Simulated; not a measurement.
# Relaxation around Si on the As site in GaAs

Si on the As site in GaAs, a crystal with space group F4̄3m: charge state +1, in a supercell of 54 atoms whose total spin moment was set to 2 μB. The atoms were relaxed with r²SCAN.

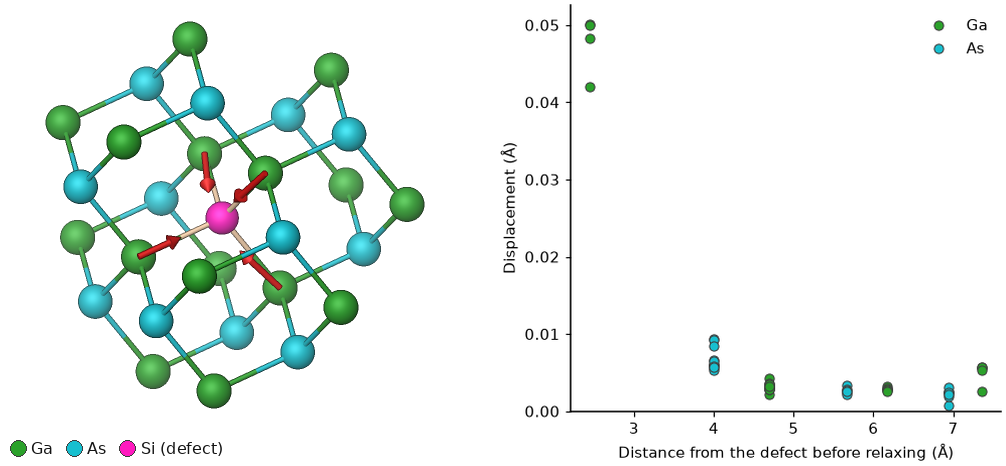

Left: the surroundings of the defect before relaxing, with arrows 30 times as long as the displacements. Right: how far each other atom moves.

The nearest neighbours of the Si atom are four Ga. Their distance from it shrinks from 2.45 to 2.41 Å on average. The largest displacement of another atom is 0.05 Å; beyond 6.0 Å, half the shortest distance between a defect and its periodic image, no atom moves by more than 0.01 Å.

Cost of the run (relaxation of atoms, r2SCAN, spin-polarised, Ga27SiAs26, 54 atoms, charge +1, k-mesh 2×2×2, cutoff 500 eV): 31 s of wall time on 1 × NVIDIA GB200 (shared by up to 2 runs) with 32 threads of Arm Neoverse V2, shared host.
